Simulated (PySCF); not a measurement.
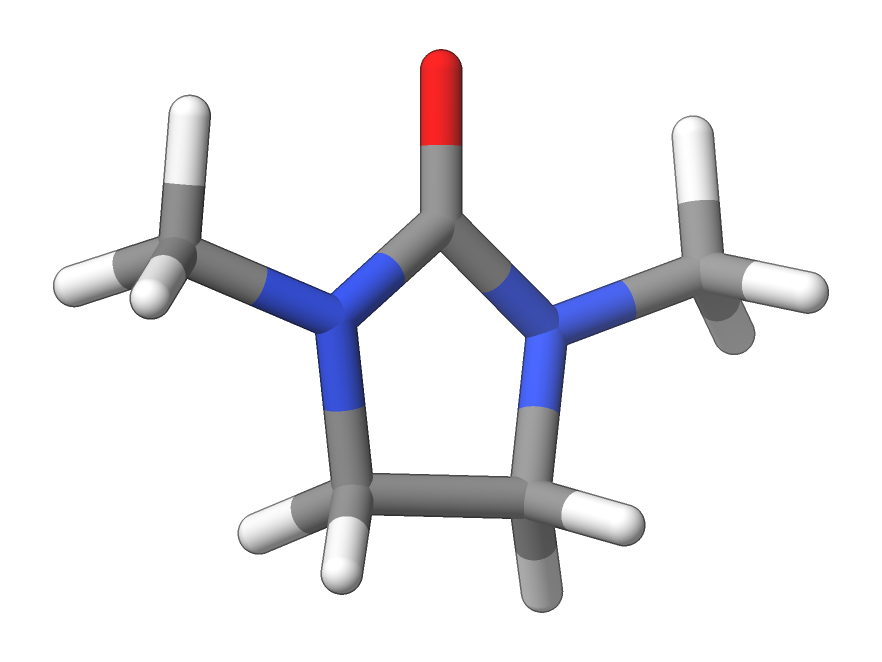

A stick model of a molecule. Every bond is drawn as one stick, whatever its order. Colours: carbon grey, nitrogen blue, oxygen red, hydrogen white.

Question: Give the formula.

Answer: C5H10N2O, 18 atoms: 5 carbon, 10 hydrogen, 2 nitrogen and 1 oxygen.

Question: Count the bonded pairs by element.

Answer: 10 C–H, 6 C–N, 1 C–C, 1 C–O.

Question: Give a SMILES string for it.

Answer: CN1CCN(C)C1=O

The parts below concern this one geometry. Atoms keep their numbers from picture to picture. The computed structure is the end point of a PBE0-D3(BJ)/def2-TZVP optimisation. No frequency run is at hand to confirm it as a minimum.

### Symmetry

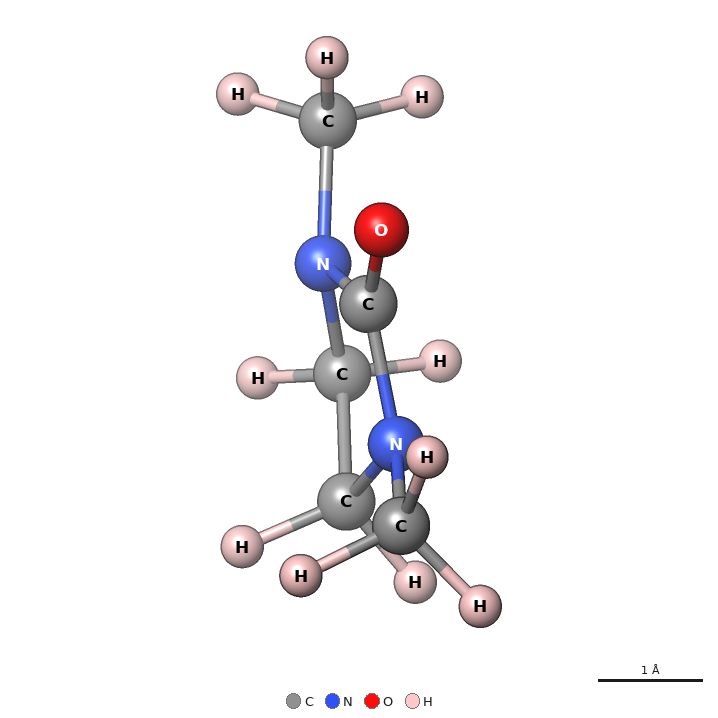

Depth is shown by fading: the farther an atom, the more it takes the colour of the background. No frequency run is at hand to confirm it as a minimum. Masses are those of the most abundant isotopes; constants are for the rigid equilibrium geometry.

Question: Classify the rotor and give the rotational constants (cm⁻¹).

Answer: An asymmetric top (C2): A = 0.113, B = 0.0680, C = 0.0442 cm⁻¹. Ray's parameter κ is −0.31, nearer the prolate limit.

### Electronic properties

No frequency run is at hand to confirm it as a minimum. Level of theory: PBE0/pcSseg-2, gas phase (PySCF 2.14.0).

Question: What is the HOMO energy (Kohn–Sham orbital)?

Answer: −6.64 eV.

Question: Give the LUMO energy (Kohn–Sham orbital) at this level.

Answer: 0.43 eV.

Question: What is the dipole moment?

Answer: 4.00 D.

### NMR shielding

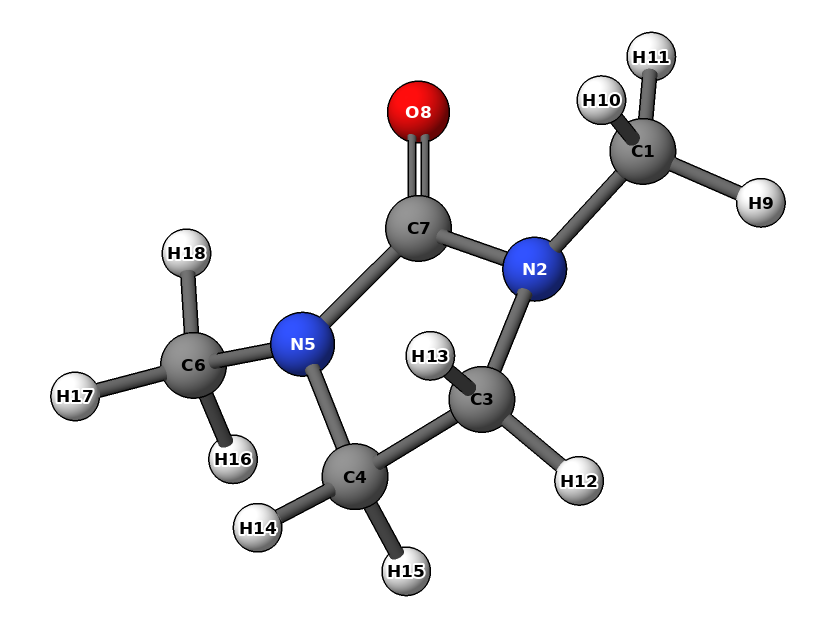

The questions are on isotropic NMR shieldings of the H atoms. No frequency run is at hand to confirm it as a minimum. Method: GIAO WP04/pcSseg-2 NMR shielding, non-relativistic, IEF-PCM chloroform (PySCF 2.14.0).

Question: Which H atom is the most shielded (lowest chemical shift)?

Answer: H10, H16 (29.70 ppm).

Question: Which H atom is the least shielded (highest chemical shift)?

Answer: H11, H18 (28.22 to 28.23 ppm).

Question: How wide is the range of H shifts?

Answer: 1.48 ppm.

Give the isotropic NMR shieldings of the H atoms atom by atom.

```tsv
atom	σ (ppm)
H9	29.45
H10	29.70
H11	28.23
H12	28.63
H13	28.82
H14	28.63
H15	28.81
H16	29.70
H17	29.45
H18	28.22
```

### Quadrupole coupling

No frequency run is at hand to confirm it as a minimum. Electric field gradients from the ground-state density, PBE0/pcSseg-2 (PySCF 2.14.0), non-relativistic apart from any core potentials.

Give the largest field-gradient component, the quadrupole coupling constant and the asymmetry for 14N at N2 (Q = 20.44 mb), 17O at O8 (Q = −25.6 mb), 2H at H9 (Q = 2.86 mb), 2H at H10 (Q = 2.86 mb), 2H at H11 (Q = 2.86 mb), 2H at H12 (Q = 2.86 mb).

| atom | V_zz (a.u.) | e²qQ/h (MHz) | η |
| --- | --- | --- | --- |
| N2 | −1.099 | −5.28 | 0.07 |
| O8 | −1.317 | 7.92 | 0.39 |
| H9 | 0.281 | 0.189 | 0.07 |
| H10 | 0.271 | 0.182 | 0.07 |
| H11 | 0.278 | 0.187 | 0.05 |
| H12 | 0.277 | 0.186 | 0.03 |

Wall times with 18 atoms in the input: WP04/pcSseg-2 NMR shielding, 51 s; PBE0/pcSseg-2 NMR shielding, 57 s; PBE0-D3(BJ)/def2-TZVP geometry optimisation, 3.2 min. They ran on 2 threads of AMD EPYC 7R13. Each time covers all that its run computed. The hosts were shared with other jobs.
